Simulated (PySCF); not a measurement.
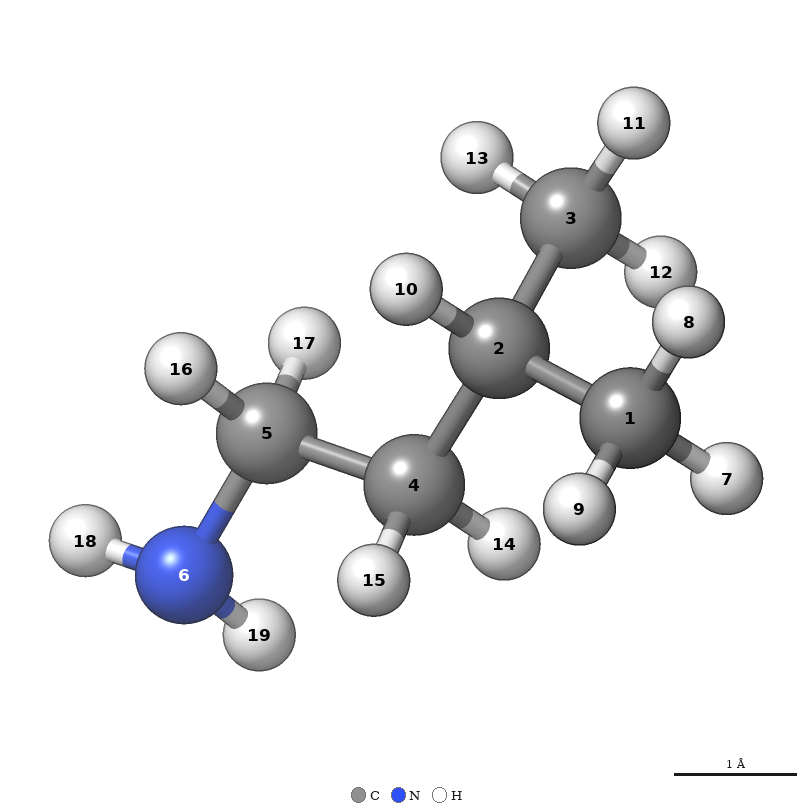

The atoms are numbered. Computed geometry: PBE0-D3(BJ)/def2-SVP optimisation. No frequency run is at hand to confirm it as a minimum.

Give the bond lengths. Leave out bonds to hydrogen.

```json
{"bond": "C1–C2", "length (Å)": "1.525", "order": "single"}
{"bond": "C2–C3", "length (Å)": "1.526", "order": "single"}
{"bond": "C2–C4", "length (Å)": "1.529", "order": "single"}
{"bond": "C4–C5", "length (Å)": "1.520", "order": "single"}
{"bond": "C5–N6", "length (Å)": "1.451", "order": "single"}
```

The PBE0-D3(BJ)/def2-SVP geometry optimisation behind this (19 atoms in its input) took 35 s on one thread (processor not recorded).
